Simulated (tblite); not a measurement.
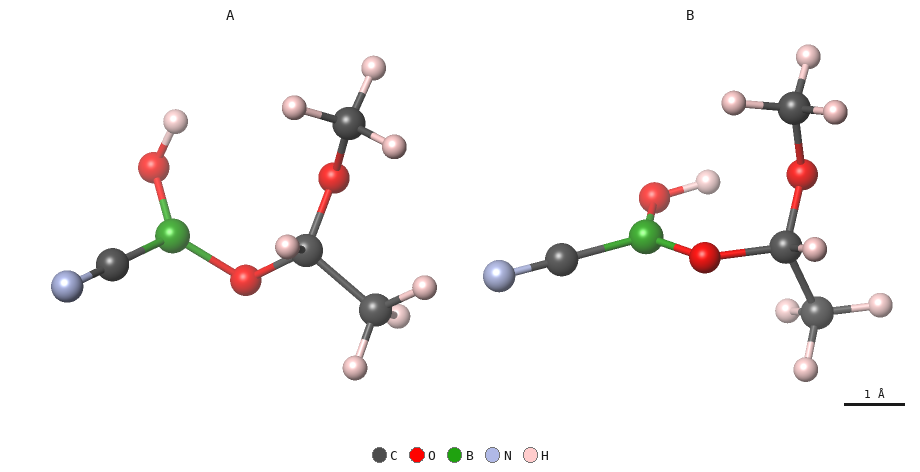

Two geometries of C4H8BNO3, drawn at one scale. One is the start of a relaxation, the other its converged end. A ball-and-stick model, seen face on.

All numbers below come from tblite, GFN2-xTB geometry optimisation, gas phase. 

Q: Which geometry has the lower energy?

A: Structure B is the relaxed one. The atom that moves furthest after the best rigid fit is an H atom (1.70 Å). Largest moves by element: H 1.70 Å, O 1.57 Å, N 0.80 Å, C 0.55 Å, B 0.49 Å. Near-neighbour distances that change, for instance: B–O 1.455 → 1.343 Å, B–O 1.468 → 1.361 Å, H–O 0.997 → 0.963 Å, C–H 1.119 → 1.086 Å. Bond angles that change, for instance: C–O–B 110.0° → 124.2°, B–O–H 104.9° → 114.5°, O–B–O 120.2° → 126.6°. Groups turn about C–O by about 110°, B–O by about 95°, B–O by about 85°. Over 137 geometry steps the energy falls by 182.8 kJ/mol.

The GFN2-xTB geometry optimisation behind this (17 atoms in its input) took 0.94 s of wall time on one thread of Arm Neoverse V1, with a peak memory of 0.18 GiB. The host was shared with other jobs.
